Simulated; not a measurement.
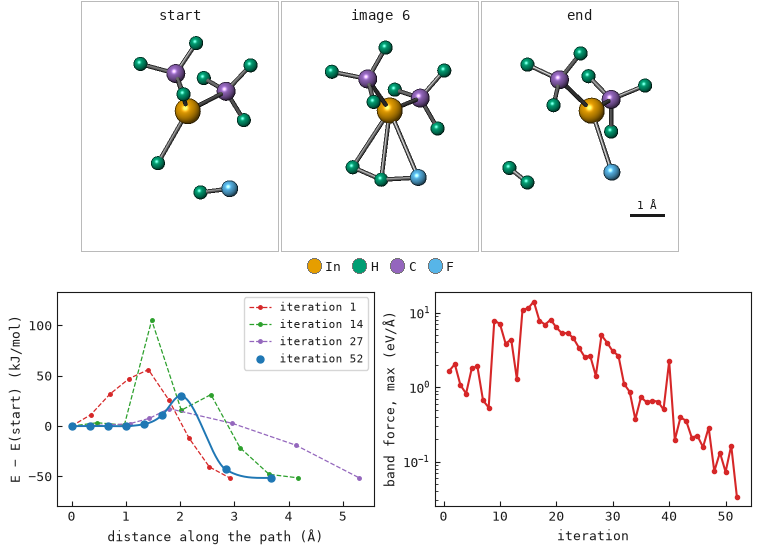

A nudged-elastic-band calculation for C2H8FIn. Images are numbered from 0 (start) to 8 (end). The plot follows the band through its iterations. The picture is a ball-and-stick view, seen from a free direction.

All numbers below come from an electronic-structure code, UKS PBE0-D4/def2-mTZVP. Run with 7 movable images; climbing image; force threshold 0.05 eV/Å; iteration limit 60; starting path through a guess of the saddle point.

Question: Judge this run.

Answer: The result is final at these settings. The band converged in 52 iterations. The largest component of the band force went from 1.6 to 0.034 eV/Å. The climbing image converged on the top of the path. Its vibrational analysis gives one imaginary mode (970i cm⁻¹), as a transition state must have. The first iteration put the highest image at 56.1 kJ/mol. The energy climbs by 30.0 kJ/mol to image 6 and then falls by 81.5 kJ/mol, so the end point sits at −51.5 kJ/mol.

The run took 30 min on 4 threads of Arm Neoverse N1 (shared host), peak memory 0.41 GiB.
